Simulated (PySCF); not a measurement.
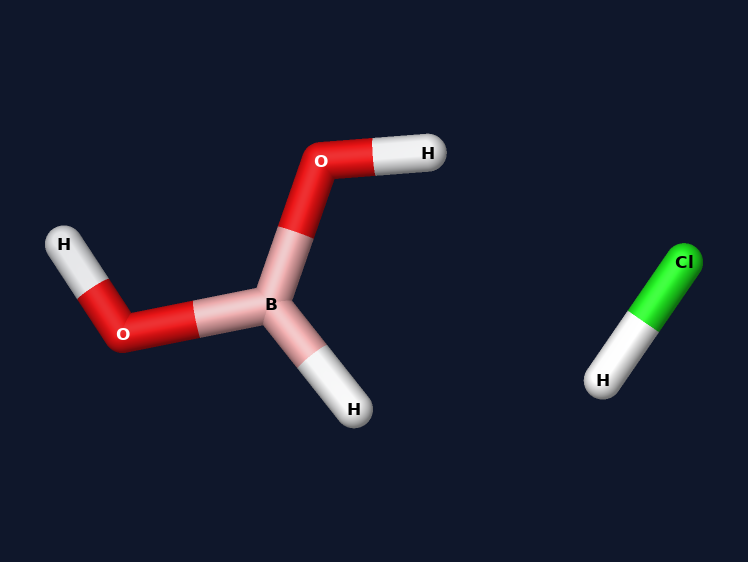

Stick drawing of a structure. Every bond is drawn as one stick, whatever its order.

The computed structure is the end point of a PBE0-D4/def2-TZVP optimisation. No frequency run is at hand to confirm it as a minimum.

**Count the atoms of each element.**

BClH4O2, 8 atoms: 1 boron, 1 chlorine, 4 hydrogen and 2 oxygen. Judged by distances it falls into 2 fragments: BH3O2, HCl.

**How many bonds of each kind are drawn?**

2 O–H, 2 B–O, 1 B–H, 1 Cl–H. Sticks follow a distance rule.

Cost: a run of the PBE0-D4/def2-TZVP calculation behind this (8 atoms in its input) took 8.3 min of wall time on 4 threads of Arm Neoverse V1. The host was shared with other jobs, which can slow a run.
